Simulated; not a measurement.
## Nudged elastic band of Si$_{5}$H$_{13}$Cl (part 2 of 2)

The same run, continued: Si$_{5}$H$_{13}$Cl; RKS PBE0-D4/def2-SVP.

Geometry of the input (Å):
```
Si -0.8204  2.8917  1.9041
Cl -2.5923  2.0488  1.2911
H  -0.8270  -0.7471  1.1633
Si -0.0383  -0.9234  -0.0892
Si -0.5844  0.7358  -1.6427
Si 2.2430  -0.7906  0.4014
Si -0.5075  -3.0203  -1.0094
H  0.2414  1.8628  1.8225
H  -0.5088  4.0323  1.0138
H  -0.9882  3.3520  3.3013
H  -0.2178  2.0879  -1.1398
H  -2.0331  0.7174  -1.9725
H  0.1930  0.4818  -2.8867
H  2.5899  0.5445  0.9605
H  2.6360  -1.8337  1.3870
H  3.0277  -0.9967  -0.8459
H  -1.9512  -3.1371  -1.3492
H  -0.1513  -4.1062  -0.0565
H  0.2894  -3.2001  -2.2531
```

**The last band as extended XYZ (Å, eV, eV/Å)**
```
19
Properties=species:S:1:pos:R:3:forces:R:3 image=0 energy=-52086.36415
Si   -0.8204    2.8917    1.9041    0.0962   0.0431   0.0179
Cl   -2.5923    2.0488    1.2911   -0.2617  -0.1707  -0.1212
H    -0.8270   -0.7471    1.1633   -0.0774   0.0253   0.1059
Si   -0.0383   -0.9234   -0.0892    0.0032   0.0167  -0.0017
Si   -0.5844    0.7358   -1.6427   -0.0242  -0.0167   0.0520
Si    2.2430   -0.7906    0.4014   -0.0484  -0.0054  -0.0137
Si   -0.5075   -3.0203   -1.0094    0.0133   0.0441   0.0168
H     0.2414    1.8628    1.8225    0.1308  -0.1043  -0.0005
H    -0.5088    4.0323    1.0138    0.0544   0.1305  -0.0731
H    -0.9882    3.3520    3.3013    0.0097   0.0598   0.1451
H    -0.2178    2.0879   -1.1398    0.0517   0.1248   0.0544
H    -2.0331    0.7174   -1.9725   -0.1375  -0.0127  -0.0303
H     0.1930    0.4818   -2.8867    0.0805  -0.0325  -0.1155
H     2.5899    0.5445    0.9605    0.0250   0.1341   0.0521
H     2.6360   -1.8337    1.3870    0.0307  -0.1050   0.0953
H     3.0277   -0.9967   -0.8459    0.0723  -0.0213  -0.1273
H    -1.9512   -3.1371   -1.3492   -0.1397  -0.0009  -0.0306
H    -0.1513   -4.1062   -0.0565    0.0389  -0.0971   0.0971
H     0.2894   -3.2001   -2.2531    0.0821  -0.0118  -0.1226
19
Properties=species:S:1:pos:R:3:forces:R:3 image=1 energy=-52086.35261
Si   -1.1744    2.6752    1.9626   -0.0061  -0.0005   0.0002
Cl   -2.6620    1.6820    0.9132    0.0018   0.0234  -0.0072
H    -0.4482   -0.3875    1.2497   -0.0051  -0.0008   0.0013
Si    0.1653   -0.7473   -0.0665    0.0045  -0.0003  -0.0147
Si   -0.3121    0.8334   -1.7349   -0.0018  -0.0002   0.0043
Si    2.4903   -0.8928    0.1985   -0.0058  -0.0061   0.0079
Si   -0.7054   -2.8103   -0.7582    0.0115  -0.0081   0.0001
H     0.1465    2.2836    1.3993    0.0061   0.0077   0.0083
H    -1.3944    4.1384    1.8080    0.0058   0.0093   0.0042
H    -1.2631    2.2847    3.3959   -0.0057  -0.0022   0.0013
H     0.0511    2.2185   -1.3033   -0.0065  -0.0001   0.0012
H    -1.7483    0.7946   -2.1393   -0.0028  -0.0067  -0.0050
H     0.5250    0.4853   -2.9270    0.0023  -0.0029   0.0070
H     3.0715    0.4566    0.4839   -0.0039   0.0000   0.0024
H     2.8376   -1.8091    1.3288    0.0016  -0.0040  -0.0065
H     3.1081   -1.4209   -1.0566    0.0001   0.0020  -0.0088
H    -2.1550   -2.6671   -1.0964   -0.0025  -0.0051   0.0048
H    -0.5583   -3.8374    0.3183    0.0081  -0.0104  -0.0011
H     0.0258   -3.2799   -1.9760   -0.0017   0.0050   0.0003
19
Properties=species:S:1:pos:R:3:forces:R:3 image=2 energy=-52086.13017
Si   -1.2523    2.0913    1.8357   -0.0988   0.0292   0.0307
Cl   -2.7195    0.7125    1.3131   -0.0246   0.1439  -0.0560
H    -0.2631   -0.1867    1.1088    0.1145  -0.0639  -0.0168
Si    0.3198   -0.5879   -0.2061    0.0009  -0.0282  -0.0178
Si   -0.1260    1.0258   -1.8617    0.0220  -0.0403   0.0223
Si    2.5953   -0.7480    0.2976    0.0151  -0.0313  -0.0154
Si   -0.8805   -2.5384   -0.6735    0.0227  -0.0187   0.0119
H    -0.1192    2.1183    0.8690   -0.1228   0.0399  -0.0182
H    -1.9157    3.4160    1.8167   -0.0457   0.1396   0.1374
H    -0.7355    1.7210    3.1822   -0.0264   0.0526   0.0030
H     0.5947    2.3113   -1.6041    0.0174  -0.0246   0.0066
H    -1.5940    1.3026   -1.9363    0.0120  -0.0118   0.0279
H     0.3298    0.4918   -3.1838   -0.0077  -0.0131   0.0142
H     3.1682    0.6345    0.3578    0.0056  -0.0227  -0.0137
H     2.7257   -1.3661    1.6537    0.0383  -0.0358  -0.0272
H     3.3639   -1.5527   -0.6956    0.0457  -0.0149  -0.0316
H    -2.2325   -2.1407   -1.1771    0.0181  -0.0210  -0.0012
H    -1.0465   -3.3063    0.5982    0.0095  -0.0489  -0.0254
H    -0.2126   -3.3983   -1.6946    0.0043  -0.0299  -0.0305
19
Properties=species:S:1:pos:R:3:forces:R:3 image=3 energy=-52084.15041
Si   -0.6684    1.5029    1.5607   -0.0076  -0.0016   0.0043
Cl   -2.6684   -0.1686    1.7222    0.0100   0.0057   0.0005
H    -0.9793   -0.0676    1.0080   -0.0075  -0.0073  -0.0017
Si    0.1869   -0.2592   -0.2000   -0.0032   0.0020  -0.0042
Si   -0.1472    1.2361   -1.9742    0.0007  -0.0025   0.0007
Si    2.4081   -0.5311    0.4891   -0.0013  -0.0004   0.0034
Si   -0.9803   -2.2706   -0.5721    0.0039   0.0034  -0.0104
H     0.6856    2.0579    1.1679    0.0013   0.0008  -0.0008
H    -1.6470    2.4309    0.9443    0.0005   0.0019   0.0006
H    -0.5757    1.3276    3.0301    0.0024  -0.0005   0.0005
H     0.5334    2.5354   -1.6974    0.0006  -0.0001   0.0003
H    -1.6153    1.4440   -2.1438    0.0002   0.0010  -0.0019
H     0.4250    0.6198   -3.2095    0.0009  -0.0008  -0.0003
H     3.1011    0.7895    0.5367   -0.0001   0.0003  -0.0016
H     2.4318   -1.1707    1.8384   -0.0001   0.0022   0.0013
H     3.0890   -1.4235   -0.4974   -0.0002  -0.0016   0.0014
H    -2.3261   -1.9597   -1.1278   -0.0003  -0.0006   0.0043
H    -1.0612   -3.0379    0.7014    0.0021  -0.0039   0.0039
H    -0.1920   -3.0550   -1.5764   -0.0023   0.0020  -0.0002
19
Properties=species:S:1:pos:R:3:forces:R:3 image=4 energy=-52085.57328
Si   -0.3533    1.5912    1.4278    0.0687   0.0213   0.0006
Cl   -3.1294   -0.3697    1.7180   -0.0675  -0.0572   0.0135
H    -1.8545   -0.4398    1.4892   -0.1825  -0.0775   0.0997
Si    0.2015   -0.0986   -0.1351    0.0307   0.0627   0.0190
Si   -0.0029    1.2110   -2.0676    0.0156  -0.0131  -0.0178
Si    2.4200   -0.5904    0.4389   -0.0011  -0.0028  -0.0076
Si   -0.9724   -2.1065   -0.5201    0.0052  -0.0077   0.0143
H     0.8712    2.4443    1.3591    0.0247   0.0778   0.0301
H    -1.5329    2.3870    0.9777    0.0055  -0.0145   0.0013
H    -0.5434    1.1441    2.8414    0.0108  -0.0328  -0.0415
H     0.6794    2.5223   -1.8357    0.0123  -0.0089  -0.0281
H    -1.4634    1.4624   -2.2765    0.0216  -0.0015  -0.0234
H     0.5652    0.5589   -3.2850    0.0157  -0.0126  -0.0156
H     3.2077    0.6794    0.4916    0.0150  -0.0090  -0.0146
H     2.4304   -1.2131    1.8007    0.0094  -0.0018  -0.0220
H     3.0580   -1.5354   -0.5267   -0.0050  -0.0012  -0.0185
H    -2.2911   -1.8414   -1.1644   -0.0092   0.0166   0.0086
H    -1.1653   -2.9038    0.7293    0.0055   0.0279  -0.0025
H    -0.1249   -2.9017   -1.4627    0.0245   0.0344   0.0046
19
Properties=species:S:1:pos:R:3:forces:R:3 image=5 energy=-52085.72070
Si   -0.3295    1.5791    1.4797    0.0179  -0.0211   0.0097
Cl   -3.3045   -0.3074    1.9288    0.0025  -0.0140   0.0193
H    -2.8435   -0.5269    0.7458   -0.1105   0.0014  -0.0480
Si    0.3124   -0.0231   -0.1141   -0.0011   0.0200   0.0092
Si    0.1100    1.1648   -2.1241    0.0212  -0.0047  -0.0109
Si    2.5222   -0.5809    0.4174    0.0148   0.0077  -0.0062
Si   -0.8835   -2.0232   -0.3630   -0.0196   0.0132   0.0357
H     0.8002    2.5638    1.4494   -0.0186   0.0084   0.0171
H    -1.5747    2.2876    1.0599   -0.0162  -0.0142   0.0174
H    -0.4620    1.0380    2.8620    0.0064  -0.0100   0.0040
H     0.7661    2.5007   -1.9765    0.0141  -0.0030  -0.0202
H    -1.3489    1.3803   -2.3864    0.0195  -0.0038  -0.0078
H     0.7068    0.4452   -3.2897    0.0122  -0.0143  -0.0055
H     3.3613    0.6554    0.4524    0.0207  -0.0021  -0.0076
H     2.5374   -1.2134    1.7740    0.0140   0.0019  -0.0155
H     3.0968   -1.5462   -0.5686    0.0032   0.0024  -0.0149
H    -2.2800   -1.7344   -0.8348    0.0045   0.0033   0.0148
H    -0.9777   -2.8122    0.9011    0.0275   0.0109   0.0072
H    -0.2090   -2.8472   -1.4134   -0.0124   0.0180   0.0022
19
Properties=species:S:1:pos:R:3:forces:R:3 image=6 energy=-52085.76994
Si   -0.4715    1.4521    1.5726   -0.0258  -0.0505  -0.0190
Cl   -3.6713   -0.8803    2.1156    0.0190   0.0778   0.1490
H    -3.3557   -1.3043    0.9464    0.0280  -0.0637  -0.1754
Si    0.3934    0.1370   -0.1563   -0.0102  -0.0050   0.0142
Si    0.2762    1.3117   -2.1725    0.0049  -0.0252   0.0422
Si    2.6259   -0.3821    0.2990   -0.0476   0.0118  -0.0099
Si   -0.7812   -1.8651   -0.3969   -0.0120   0.0495   0.0221
H     0.4044    2.6446    1.7359    0.0913   0.1118   0.0040
H    -1.8460    1.9091    1.2422   -0.1315   0.0383  -0.0436
H    -0.4917    0.6911    2.8486    0.0113  -0.0785   0.1143
H     1.0246    2.5928   -2.0645    0.0759   0.1232   0.0199
H    -1.1414    1.6129   -2.5096   -0.1419   0.0256  -0.0250
H     0.8667    0.5036   -3.2734    0.0590  -0.0859  -0.1016
H     3.4277    0.8660    0.4095    0.0709   0.1285   0.0093
H     2.7304   -1.1338    1.5785    0.0005  -0.0737   0.1273
H     3.1907   -1.2192   -0.7937    0.0480  -0.0817  -0.1122
H    -2.2170   -1.5919   -0.7115   -0.1197   0.0395  -0.0289
H    -0.7361   -2.6750    0.8493    0.0147  -0.0705   0.1232
H    -0.2279   -2.6690   -1.5191    0.0654  -0.0711  -0.1097
```

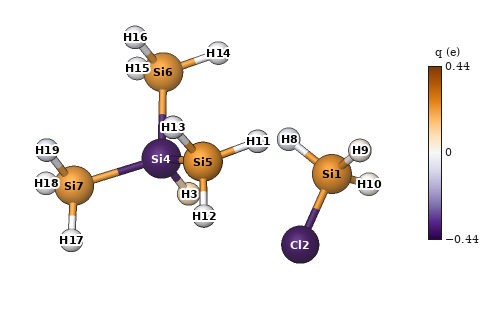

**Figure 1.** Mulliken charges, as the colour of each atom (ball-and-stick view, seen at a tilt; atoms are numbered from 1 in the order of the input; Mulliken charges depend strongly on the basis). By element: Si −0.41 to +0.27, Cl −0.42 and H −0.08 to +0.10 e.

**Key numbers**

| quantity | value |
| --- | --- |
| outcome | converged |
| highest image above the start | 2.214 eV |
| highest image above the end | 1.619 eV |
| dipole moment (one image of the band) | 4.12 D |
| hardware | 4 CPU threads and a GPU, shared host |
| wall time | 4.2 min (CPU time 6.7 min) |
| peak memory | 1.2 GiB |

Hardware used: one NVIDIA H100 GPU, with 4 threads of AMD EPYC 7R13. The machine and GPU were shared with other jobs. The program was a development build.
